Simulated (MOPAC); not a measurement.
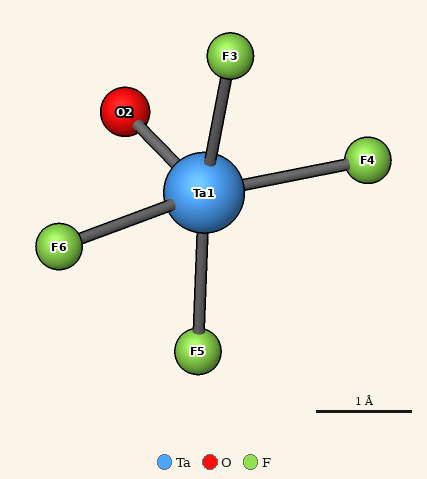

The structure (ball-and-stick view, seen at a tilt; atoms are numbered from 1 in the order of the input). Sticks mark near contacts. Bond lengths as drawn: F–Ta 1.92 Å and O–Ta 1.60 Å.

# Run report: TaOF4 (charge −1), property calculation (part 1 of 2)

TaOF4, charge −1, SMILES [O]=[Ta-]([F])([F])([F])[F], computed with PM6-DH+, closed shell, dispersion DH+, COSMO solvent water (MOPAC 23.2.5).

The geometry was optimised with PM6-DH+.

**Input file (mol.mop)**
```
PI VECTORS SINGLET CHARGE=-1 LOCALIZE EPS=78.4 1SCF PM6-DH+ THREADS=1 AUX(PRECISION=6)
PM6-DH+ properties

Ta     0.015281 +1     0.021846 +1    -0.141807 +1
O     -0.004447 +1     0.012853 +1     1.462124 +1
F      1.928444 +1     0.018693 +1    -0.332655 +1
F      0.001844 +1     1.934625 +1    -0.322982 +1
F     -1.890608 +1     0.013300 +1    -0.383909 +1
F      0.007337 +1    -1.887567 +1    -0.345622 +1
```

Run as:
```bash
mopac mol.mop
```

**Output**
```
MOPAC v23.2.5
PM6-DH+ CALCULATION RESULTS

 *  PM6-DH+    - CORRECT DISPERSION AND HYDROGEN BOND TERMS USING PM6-DH+
 *  SINGLET    - SPIN STATE DEFINED AS A SINGLET
 *
 *
 *
 *                 CHARGE ON SYSTEM = -1
 *
 *
 *
 *  EPS=78.4   - USE COSMO IMPLICIT SOLVATION MODEL
 *  1SCF       - DO 1 SCF AND THEN STOP
 *  THREADS=1  - MULTI-THREADING NOT USED
 *  AUX        - OUTPUT AUXILIARY INFORMATION
 *  VECTORS    - FINAL EIGENVECTORS TO BE PRINTED
 *  LOCALIZE   - LOCALIZED ORBITALS TO BE PRINTED
 *  PI         - BONDS MATRIX, SPLIT INTO SIGMA-PI-DELL COMPONENTS, TO BE PRINTED
PI VECTORS SINGLET CHARGE=-1 LOCALIZE EPS=78.4 1SCF PM6-DH+ THREADS=1 AUX(PRECISION=6)
 PM6-DH+ properties

   ATOM   CHEMICAL          X               Y               Z
  NUMBER   SYMBOL      (ANGSTROMS)     (ANGSTROMS)     (ANGSTROMS)

     1      Ta          0.01528100  *   0.02184600  *  -0.14180700  *
     2       O         -0.00444700  *   0.01285300  *   1.46212400  *
     3       F          1.92844400  *   0.01869300  *  -0.33265500  *
     4       F          0.00184400  *   1.93462500  *  -0.32298200  *
     5       F         -1.89060800  *   0.01330000  *  -0.38390900  *
     6       F          0.00733700  *  -1.88756700  *  -0.34562200  *

          CARTESIAN COORDINATES

    NO.       ATOM           X           Y           Z

     1        Ta          0.0153      0.0218     -0.1418
     2         O         -0.0044      0.0129      1.4621
     3         F          1.9284      0.0187     -0.3327
     4         F          0.0018      1.9346     -0.3230
     5         F         -1.8906      0.0133     -0.3839
     6         F          0.0073     -1.8876     -0.3456

 "Third-Generation Hydrogen-Bonding Corrections for Semiempirical QM Methods and Force Fields"

           Empirical Formula: O Ta F4  =     6 atoms

      MOLECULAR POINT GROUP   :   C4v

 SINGLET STATE CALCULATION

      RHF CALCULATION, NO. OF DOUBLY OCCUPIED LEVELS = 20

          *********************************************
          *                                           *
          *                 WARNING                   *
          *                                           *
          *********************************************

          Dispersion parameters missing for Tantalum

          *********************************************
          *                                           *
          *              END OF WARNING               *
          *                                           *
          *********************************************

 -------------------------------------------------------------------------------
 PI VECTORS SINGLET CHARGE=-1 LOCALIZE EPS=78.4 1SCF PM6-DH+ THREADS=1 AUX(PRECISION=6)
 PM6-DH+ properties

     1SCF WAS SPECIFIED, SO BFGS WAS NOT USED
     SCF FIELD WAS ACHIEVED

                              PM6-DH+ CALCULATION

          FINAL HEAT OF FORMATION =       -546.04003 KCAL/MOL =   -2284.63150 KJ/MOL
          VAN DER WAALS AREA      =        116.79 SQUARE ANGSTROMS

          DIELECTRIC ENERGY       =         -2.59961 EV
          COSMO AREA              =        116.79 SQUARE ANGSTROMS
          COSMO VOLUME            =        106.03 CUBIC ANGSTROMS

          IONIZATION POTENTIAL    =         10.918808 EV
          HOMO LUMO ENERGIES (EV) =        -10.919  0.761
          NO. OF FILLED LEVELS    =         20
          MOLECULAR WEIGHT        =        272.9409         POINT GROUP:  C4v

          MOLECULAR DIMENSIONS (Angstroms)

            Atom       Atom       Distance
            F     6    F     4     3.82226
            F     5    F     3     3.81940
            O     2    F     3     1.82054

          SCF CALCULATIONS        =          2

          WALL-CLOCK TIME         =      0.012 SECONDS
          COMPUTATION TIME        =      0.009 SECONDS

   ATOM   CHEMICAL          X               Y               Z
  NUMBER   SYMBOL      (ANGSTROMS)     (ANGSTROMS)     (ANGSTROMS)

     1      Ta          0.01528100  *   0.02184600  *  -0.14180700  *
     2       O         -0.00444700  *   0.01285300  *   1.46212400  *
     3       F          1.92844400  *   0.01869300  *  -0.33265500  *
     4       F          0.00184400  *   1.93462500  *  -0.32298200  *
     5       F         -1.89060800  *   0.01330000  *  -0.38390900  *
     6       F          0.00733700  *  -1.88756700  *  -0.34562200  *

                             CARTESIAN COORDINATES

   1   Ta        0.015281000     0.021846000    -0.141807000
   2    O       -0.004447000     0.012853000     1.462124000
   3    F        1.928444000     0.018693000    -0.332655000
   4    F        0.001844000     1.934625000    -0.322982000
   5    F       -1.890608000     0.013300000    -0.383909000
   6    F        0.007337000    -1.887567000    -0.345622000

           Empirical Formula: O Ta F4  =     6 atoms

      MOLECULAR POINT GROUP   :   C4v

                EIGENVECTORS

   Root No.      12        13        14        15        16        17        18        19

                 3 b2      1 a2      5 a1      3 e       3 e       4 e       4 e       5 e

               -11.693   -11.588   -11.557   -11.494   -11.487   -11.267   -11.267   -10.927

  S  Ta    1   -0.0007    0.0012   -0.1205    0.0009    0.0016    0.0000    0.0001    0.0004
  Px Ta    1   -0.0000    0.0002    0.0004    0.0002    0.0138   -0.0070   -0.0277    0.0155
  Py Ta    1    0.0000   -0.0002    0.0001    0.0136   -0.0002   -0.0285    0.0073   -0.0001
  Pz Ta    1    0.0010    0.0004   -0.0351    0.0003    0.0006   -0.0002   -0.0003    0.0004
  x2 Ta    1    0.0183    0.0000    0.0014   -0.0007    0.0013   -0.0000    0.0004   -0.0018
  xz Ta    1    0.0004   -0.0003    0.0035   -0.0003   -0.0102    0.0051    0.0202    0.1379
  z2 Ta    1    0.0014    0.0012   -0.1306    0.0014    0.0024    0.0008    0.0007    0.0032
  yz Ta    1   -0.0000    0.0002    0.0014   -0.0103    0.0001    0.0150   -0.0038   -0.0011
  xy Ta    1    0.0001   -0.0004    0.0000   -0.0004   -0.0001    0.0006    0.0002   -0.0008
  S   O    2   -0.0011   -0.0012    0.1227   -0.0013   -0.0023   -0.0004   -0.0002   -0.0003
  Px  O    2    0.0006   -0.0001   -0.0032   -0.0000    0.0127   -0.0050   -0.0189    0.6722
  Py  O    2    0.0004    0.0002   -0.0021    0.0121   -0.0003   -0.0420    0.0107   -0.0053
  Pz  O    2   -0.0052   -0.0042    0.4245   -0.0036   -0.0063   -0.0010   -0.0007    0.0059
  S   F    3   -0.0029    0.0001   -0.0122    0.0002    0.0024   -0.0021   -0.0085    0.0073
  Px  F    3   -0.1079   -0.0003   -0.3217    0.0046   -0.1638    0.1666    0.6397   -0.1267
  Py  F    3    0.0021    0.5106    0.0123    0.6757   -0.0158    0.1612   -0.0423    0.0034
  Pz  F    3   -0.4414    0.0073   -0.3415    0.0063    0.1066   -0.0391   -0.1596   -0.4949
  S   F    4    0.0032    0.0000   -0.0120    0.0023    0.0004   -0.0087    0.0024   -0.0001
  Px  F    4   -0.0086   -0.4998    0.0088    0.0228    0.6809    0.0440    0.1733    0.0407
  Py  F    4    0.1243    0.0053   -0.3000   -0.1587    0.0178    0.6516   -0.1625    0.0032
  Pz  F    4    0.5233   -0.0034   -0.2803    0.1088    0.0074   -0.1223    0.0348    0.0087
  S   F    5   -0.0030    0.0000   -0.0123    0.0002   -0.0022    0.0022    0.0083   -0.0074
  Px  F    5    0.1225   -0.0047    0.3308   -0.0112   -0.1576    0.1605    0.6369   -0.1433
  Py  F    5    0.0050   -0.4902    0.0030    0.6848   -0.0163    0.1817   -0.0466   -0.0042
  Pz  F    5   -0.4432   -0.0022   -0.3246    0.0016   -0.1090    0.0477    0.1808    0.4937
  S   F    6    0.0032    0.0002   -0.0120   -0.0022    0.0004    0.0088   -0.0022    0.0000
  Px  F    6   -0.0108    0.4989    0.0181    0.0091    0.6781    0.0487    0.1833    0.0413
  Py  F    6   -0.1319    0.0001    0.3046   -0.1564   -0.0117    0.6471   -0.1705   -0.0011
  Pz  F    6    0.5242    0.0122   -0.2728   -0.1087    0.0113    0.1341   -0.0306   -0.0007

   Root No.      20        21        22        23        24        25        26        27

                 5 e       6 a1      2 b1      6 e       6 e       7 a1      4 b2      8 a1

               -10.919     0.761     4.211     4.657     4.662     6.225     6.687    44.916

  S  Ta    1    0.0001    0.7815    0.0000    0.0007    0.0017    0.0954    0.0018    0.0001
  Px Ta    1    0.0001    0.0006    0.0002    0.0004   -0.0089    0.0003    0.0000   -0.0123
  Py Ta    1    0.0141    0.0003    0.0004   -0.0091   -0.0004    0.0001   -0.0000   -0.0051
  Pz Ta    1    0.0002   -0.0350    0.0000   -0.0000   -0.0000   -0.0325   -0.0007    0.9970
  x2 Ta    1    0.0007    0.0007   -0.0025    0.0055   -0.0115   -0.0223    0.8766   -0.0000
  xz Ta    1    0.0011    0.0016   -0.0020   -0.0323    0.8151   -0.0186    0.0120   -0.0003
  z2 Ta    1    0.0014   -0.1375   -0.0001    0.0071    0.0173    0.8620    0.0221    0.0091
  yz Ta    1    0.1386    0.0007   -0.0025    0.8152    0.0322   -0.0082   -0.0056   -0.0001
  xy Ta    1   -0.0017   -0.0000    0.8724    0.0041    0.0029   -0.0000    0.0025    0.0000
  S   O    2   -0.0001    0.0281   -0.0000    0.0000    0.0001   -0.3452   -0.0086   -0.0208
  Px  O    2    0.0053   -0.0051    0.0043    0.0195   -0.4911   -0.0028   -0.0008   -0.0009
  Py  O    2    0.6716   -0.0023    0.0083   -0.4912   -0.0194   -0.0013    0.0002   -0.0004
  Pz  O    2    0.0029    0.5323    0.0001   -0.0023   -0.0055    0.2292    0.0055    0.0720
  S   F    3    0.0000   -0.0204    0.0008   -0.0013    0.0292    0.0753   -0.1271    0.0008
  Px  F    3   -0.0001    0.1431   -0.0017    0.0034   -0.0759   -0.1094    0.1954   -0.0033
  Py  F    3    0.0529   -0.0002   -0.2440    0.0217    0.0003   -0.0000   -0.0016    0.0000
  Pz  F    3   -0.0024   -0.0188    0.0008    0.0083   -0.1972    0.0505   -0.0396   -0.0034
  S   F    4    0.0060   -0.0202    0.0015    0.0262    0.0005    0.0694    0.1313    0.0007
  Px  F    4    0.0085   -0.0009   -0.2448   -0.0014    0.0210    0.0001    0.0038    0.0001
  Py  F    4   -0.0896    0.1430   -0.0043   -0.0701   -0.0014   -0.1005   -0.2016   -0.0030
  Pz  F    4   -0.5035   -0.0170    0.0011   -0.1998   -0.0061    0.0442    0.0386   -0.0035
  S   F    5   -0.0001   -0.0203   -0.0008    0.0009   -0.0294    0.0754   -0.1274    0.0008
  Px  F    5   -0.0026   -0.1426   -0.0024    0.0024   -0.0818    0.1077   -0.1945    0.0034
  Py  F    5    0.0546   -0.0006    0.2438    0.0299    0.0015    0.0002   -0.0022    0.0000
  Pz  F    5    0.0067   -0.0240   -0.0008   -0.0066    0.1955    0.0544   -0.0447   -0.0033
  S   F    6   -0.0061   -0.0202   -0.0015   -0.0262   -0.0015    0.0694    0.1315    0.0007
  Px  F    6   -0.0071   -0.0005    0.2448   -0.0001    0.0252   -0.0002    0.0032    0.0001
  Py  F    6   -0.0963   -0.1430   -0.0036   -0.0726   -0.0041    0.0998    0.2012    0.0031
  Pz  F    6    0.5026   -0.0193   -0.0011    0.1991    0.0091    0.0458    0.0410   -0.0035

              NET ATOMIC CHARGES AND DIPOLE CONTRIBUTIONS

  ATOM NO.   TYPE          CHARGE      No. of ELECS.   s-Pop       p-Pop       d-Pop
    1         Ta           1.476819        3.5232     0.76033     0.01222     2.75063
    2          O          -0.108936        6.1089     1.75915     4.34979
    3          F          -0.592989        7.5930     1.95378     5.63921
    4          F          -0.592290        7.5923     1.95368     5.63861
    5          F          -0.591371        7.5914     1.95361     5.63776
    6          F          -0.591233        7.5912     1.95356     5.63767
 DIPOLE           X         Y         Z       TOTAL
 POINT-CHG.     0.025     0.013     1.664     1.665
 HYBRID         0.007     0.003    -0.451     0.451
 SUM            0.032     0.017     1.213     1.214

          ATOMIC ORBITAL ELECTRON POPULATIONS

     Atom    s        px        py        pz      x^2-y^2     xz        z^2       yz        xy
    1 Ta   0.76033   0.00261   0.00261   0.00701   0.46181   0.66818   0.47412   0.66861   0.47790
    2  O   1.75915   1.51613   1.51592   1.31774
    3  F   1.95378   1.84619   1.87994   1.91307
    4  F   1.95368   1.87922   1.84679   1.91260
    5  F   1.95361   1.84611   1.87930   1.91235
    6  F   1.95356   1.87877   1.84668   1.91222

          SIGMA-PI BOND-ORDER MATRIX

                 S-SIGMA    P-SIGMA      P-PI     D-SIGMA      D-PI      D-DELL
                 Ta  1      Ta  1      Ta  1      Ta  1      Ta  1      Ta  1
------------------------------------------------------------------------------
 S-SIGMA Ta  1   0.936328
 P-SIGMA Ta  1   0.000000   0.017323
   P-PI  Ta  1   0.000000   0.000000   0.002403
 D-SIGMA Ta  1   0.000000   0.000000   0.000000   0.000000
   D-PI  Ta  1   0.000000   0.000000   0.000000   0.000000   0.000000
  D-DELL Ta  1   0.000000   0.000000   0.000000   0.000000   0.000000   0.000000
 S-SIGMA  O  2   0.000484   0.000438   0.000000   0.000000   0.000000   0.000000
 P-SIGMA  O  2   0.767023   0.008346   0.000000   0.000000   0.000000   0.000000
   P-PI   O  2   0.000000   0.000000   0.001646   0.000000   0.000000   0.000000
 S-SIGMA  F  3   0.000317   0.000053   0.000007   0.000000   0.000000   0.000000
 P-SIGMA  F  3   0.041715   0.002063   0.000014   0.000000   0.000000   0.000000
   P-PI   F  3   0.000000   0.000013   0.000171   0.000000   0.000000   0.000000
 S-SIGMA  F  4   0.000320   0.000053   0.000007   0.000000   0.000000   0.000000
 P-SIGMA  F  4   0.041779   0.002065   0.000015   0.000000   0.000000   0.000000
   P-PI   F  4   0.000001   0.000014   0.000168   0.000000   0.000000   0.000000
 S-SIGMA  F  5   0.000321   0.000053   0.000007   0.000000   0.000000   0.000000
 P-SIGMA  F  5   0.042039   0.002071   0.000015   0.000000   0.000000   0.000000
   P-PI   F  5   0.000001   0.000013   0.000167   0.000000   0.000000   0.000000
 S-SIGMA  F  6   0.000322   0.000053   0.000007   0.000000   0.000000   0.000000
 P-SIGMA  F  6   0.042006   0.002073   0.000015   0.000000   0.000000   0.000000
   P-PI   F  6   0.000001   0.000014   0.000165   0.000000   0.000000   0.000000

                 S-SIGMA    P-SIGMA      P-PI     S-SIGMA    P-SIGMA      P-PI
                  O  2       O  2       O  2       F  3       F  3       F  3
```
